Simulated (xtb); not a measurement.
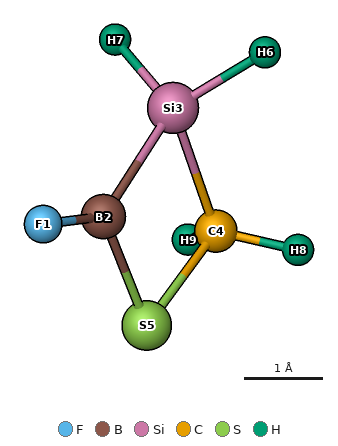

The input geometry (ball-and-stick view, seen at a tilt; atoms are numbered from 1 in the order of the input). Bond lengths as drawn: B–F 1.32 Å, B–S 1.79 Å, B–Si 1.98 Å, C–H 1.09 Å, C–S 1.85 Å, C–Si 1.94 Å and H–Si 1.47 Å.

Run report: CH4BFSSi, geometry relaxation (part 1 of 3)

System: CH4BFSSi.
Method: GFN2-xTB, ALPB solvent dmso (xtb 6.7.1).

The geometry comes from this level: GFN2-xTB.

## Input (coord)
```
$coord
     -4.251581424228      3.062376774001     -1.106226776095  f
     -2.356393991102      1.473589534722     -0.739204168170  b
      0.804305233163      1.265039359608      1.240756378907  si
      0.893065669237     -1.954222477259     -0.495089347391  c
     -2.093589778950     -1.535345784475     -2.259451040909  s
      0.806365034639      0.842628878971      3.979196300624  h
      3.053797417395      2.733715606406      0.563100590616  h
      0.730530325258     -3.642447105216      0.662330109420  h
      2.413501514588     -2.245315889497     -1.845393149742  h
$end
```

## File .CHRG
```
0
```

## File .UHF
```
0
```

Hardware: 1 thread of Intel Xeon (Granite Rapids), 64 GiB of memory available, shared host.

Run as:
```bash
xtb coord --alpb dmso --gfn 2 --ohess --parallel 1 > run.log
```

## The program's output
```
* xtb version 6.7.1
   ID    Z sym.   atoms
    1    9 f      1
    2    5 b      2
    3   14 si     3
    4    6 c      4
    5   16 s      5
    6    1 h      6-9

           -------------------------------------------------
          |                Calculation Setup                |
           -------------------------------------------------

          program call               : xtb coord --alpb dmso --gfn 2 --ohess --parallel 1
          coordinate file            : coord
          omp threads                :                     1

molecular fragmentation (1/2 indicates fragments):
111111211
# atoms in fragment 1/2:     8     1
 fragment masses (1/2) :      104.99        1.01
CMA distance (Bohr)    :   5.132
constraining FC (au)   :  0.0500

           -------------------------------------------------
          |                 G F N 2 - x T B                 |
           -------------------------------------------------

      * Hamiltonian:
        H0-scaling (s, p, d)           1.850000    2.230000    2.230000
        zeta-weighting                 0.500000
      * Dispersion:
        s8                             2.700000
        a1                             0.520000
        a2                             5.000000
        s9                             5.000000
      * Repulsion:
        kExp                           1.500000    1.000000
        rExp                           1.000000
      * Coulomb:
        alpha                          2.000000
        third order                    shell-resolved
        anisotropic                    true
        a3                             3.000000
        a5                             4.000000
        cn-shift                       1.200000
        cn-exp                         4.000000
        max-rad                        5.000000

      * Solvation model:               ALPB
        Solvent                        dmso
        Parameter file                 internal GFN2-xTB/ALPB
        Dielectric constant                4.6680E+01
        Reference state                gsolv [1 M gas/solution]
        Free energy shift                  7.1947E-03 Eh       4.5147E+00 kcal/mol
        Temperature                        2.9815E+02 K
        Density                            1.1000E+00 kg/L
        Solvent mass                       7.8130E+01 g/mol
        Interaction kernel             P16
        Born radius scaling (c1)           1.7927E+00
        Born radii integrator          GBOBC
        Born offset                        0.0000E+00 a0       0.0000E+00 AA
        H-bond correction              true
        Ion screening                  false
        Surface tension                    1.0000E-05 Eh       1.5569E+01 dyn/cm
        Grid points                               230 per atom

          ...................................................
          :                      SETUP                      :
          :.................................................:
          :  # basis functions                  36          :
          :  # atomic orbitals                  34          :
          :  # shells                           16          :
          :  # electrons                        28          :
          :  max. iterations                   250          :
          :  Hamiltonian                  GFN2-xTB          :
          :  restarted?                      false          :
          :  GBSA solvation                   true          :
          :  PC potential                    false          :
          :  electronic temp.          300.0000000     K    :
          :  accuracy                    1.0000000          :
          :  -> integral cutoff          0.2500000E+02      :
          :  -> integral neglect         0.1000000E-07      :
          :  -> SCF convergence          0.1000000E-05 Eh   :
          :  -> wf. convergence          0.1000000E-03 e    :
          :  Broyden damping             0.4000000          :
          :  net charge                          0          :
          :  unpaired electrons                  0          :
          ...................................................

 iter      E             dE          RMSdq      gap      omega  full diag
   1    -15.0631119 -0.150631E+02  0.912E+00    3.55       0.0  T
   2    -15.1749367 -0.111825E+00  0.607E+00    2.85       1.0  T
   3    -15.2072159 -0.322792E-01  0.362E+00    3.46       1.0  T
   4    -15.2409850 -0.337690E-01  0.175E+00    3.22       1.0  T
   5    -15.2523792 -0.113942E-01  0.870E-01    3.31       1.0  T
   6    -15.2538070 -0.142787E-02  0.451E-01    3.37       1.0  T
   7    -15.2540760 -0.268928E-03  0.185E-01    3.37       1.0  T
   8    -15.2541082 -0.322442E-04  0.649E-02    3.35       1.0  T
   9    -15.2540914  0.167661E-04  0.719E-02    3.36       1.0  T
  10    -15.2541188 -0.273947E-04  0.160E-02    3.36       2.1  T
  11    -15.2541197 -0.821173E-06  0.528E-03    3.35       6.3  T
  12    -15.2541197 -0.457453E-07  0.135E-03    3.35      24.7  T
  13    -15.2541197 -0.537460E-08  0.410E-04    3.35      81.3  T
  14    -15.2541197 -0.400936E-09  0.226E-04    3.35     147.3  T

   *** convergence criteria satisfied after 14 iterations ***

         #    Occupation            Energy/Eh            Energy/eV
      -------------------------------------------------------------
         1        2.0000           -0.8243755             -22.4324
       ...           ...                  ...                  ...
         8        2.0000           -0.4960185             -13.4973
         9        2.0000           -0.4864137             -13.2360
        10        2.0000           -0.4628389             -12.5945
        11        2.0000           -0.4459515             -12.1350
        12        2.0000           -0.4104170             -11.1680
        13        2.0000           -0.3962284             -10.7819
        14        2.0000           -0.3925179             -10.6810 (HOMO)
        15                         -0.2692527              -7.3267 (LUMO)
        16                         -0.2303660              -6.2686
        17                         -0.1951225              -5.3096
        18                         -0.1653333              -4.4989
        19                         -0.1466126              -3.9895
       ...                                ...                  ...
        34                          0.8042499              21.8848
      -------------------------------------------------------------
                  HL-Gap            0.1232652 Eh            3.3542 eV
             Fermi-level           -0.3308853 Eh           -9.0038 eV

 SCC (total)                   0 d,  0 h,  0 min,  0.005 sec
 SCC setup                      ...        0 min,  0.000 sec (  4.241%)
 Dispersion                     ...        0 min,  0.000 sec (  0.766%)
 classical contributions        ...        0 min,  0.000 sec (  0.167%)
 integral evaluation            ...        0 min,  0.001 sec ( 17.081%)
 iterations                     ...        0 min,  0.003 sec ( 49.533%)
 molecular gradient             ...        0 min,  0.001 sec ( 26.883%)
 printout                       ...        0 min,  0.000 sec (  1.043%)

         :::::::::::::::::::::::::::::::::::::::::::::::::::::
         ::                     SUMMARY                     ::
         :::::::::::::::::::::::::::::::::::::::::::::::::::::
         :: total energy             -15.153531088332 Eh    ::
         :: total w/o Gsasa/hb       -15.148943272538 Eh    ::
         :: gradient norm              0.005102892601 Eh/a0 ::
         :: HOMO-LUMO gap              3.354215670637 eV    ::
         ::.................................................::
         :: SCC energy               -15.254115426070 Eh    ::
         :: -> isotropic ES            0.050928883562 Eh    ::
         :: -> anisotropic ES          0.000296339127 Eh    ::
         :: -> anisotropic XC          0.000186869110 Eh    ::
         :: -> dispersion             -0.005836843087 Eh    ::
         :: -> Gsolv                  -0.006519280019 Eh    ::
         ::    -> Gelec               -0.001931464225 Eh    ::
         ::    -> Gsasa               -0.011222572906 Eh    ::
         ::    -> Ghb                 -0.000559936937 Eh    ::
         ::    -> Gshift               0.007194694049 Eh    ::
         :: repulsion energy           0.100584337738 Eh    ::
         :: add. restraining           0.000000000000 Eh    ::
         :: total charge               0.000000000000 e     ::
         :::::::::::::::::::::::::::::::::::::::::::::::::::::

      -----------------------------------------------------------
     |                   =====================                   |
     |                        A N C O P T                        |
     |                   =====================                   |
     |               Approximate Normal Coordinate               |
     |                Rational Function Optimizer                |
      -----------------------------------------------------------
      -----------------------------------------------------------
     |                   =====================                   |
     |                        A N C O P T                        |
     |                   =====================                   |
     |               Approximate Normal Coordinate               |
     |                Rational Function Optimizer                |
      -----------------------------------------------------------

          ...................................................
          :                      SETUP                      :
          :.................................................:
          :   optimization level            normal          :
          :   max. optcycles                   200          :
          :   ANC micro-cycles                  20          :
          :   degrees of freedom                21          :
          :.................................................:
          :   RF solver                   davidson          :
          :   write xtbopt.log                true          :
          :   linear?                        false          :
          :   energy convergence         0.5000000E-05 Eh   :
          :   grad. convergence          0.1000000E-02 Eh/α :
          :   maxmium RF displ.          1.0000000          :
          :   Hlow (freq-cutoff)         0.1000000E-01      :
          :   Hmax (freq-cutoff)         5.0000000          :
          :   S6 in model hess.         20.0000000          :
          ...................................................

generating ANC from exact Hessian ...
Using Lindh-Hessian (1995)
 Shifting diagonal of input Hessian by    5.1189571858198321E-003
 Lowest  eigenvalues of input Hessian
    0.000000    0.000000    0.000000    0.000000    0.000000    0.000000
    0.010000    0.012992    0.016813    0.017052    0.025305    0.040862
    0.045734    0.046047    0.064227    0.066862    0.128948    0.131403
 Highest eigenvalues
    0.590856    0.697626    0.881763    1.020290    1.051473    1.610942

........................................................................
.............................. CYCLE    1 ..............................
........................................................................

 iter      E             dE          RMSdq      gap      omega  full diag
   1    -15.2541197 -0.152541E+02  0.593E-05    3.35       0.0  T
   2    -15.2541197 -0.347633E-11  0.430E-05    3.35     774.4  T
   3    -15.2541197 -0.137010E-10  0.163E-05    3.35    2042.6  T
     SCC iter.                  ...        0 min,  0.001 sec
     gradient                   ...        0 min,  0.001 sec
 * total energy  :   -15.1535311 Eh     change       -0.2534879E-09 Eh
   gradient norm :     0.0051032 Eh/α   predicted     0.0000000E+00 (-100.00%)
   displ. norm   :     0.0275435 α      lambda       -0.5209818E-04
   maximum displ.:     0.0205429 α      in ANC's #3, #9, #12, ...

........................................................................
.............................. CYCLE    2 ..............................
........................................................................
```

The xtb run behind this (9 atoms in its input) took 0.24 s on one thread of Intel Xeon 6975P-C (Granite Rapids). The machine was shared with other jobs.
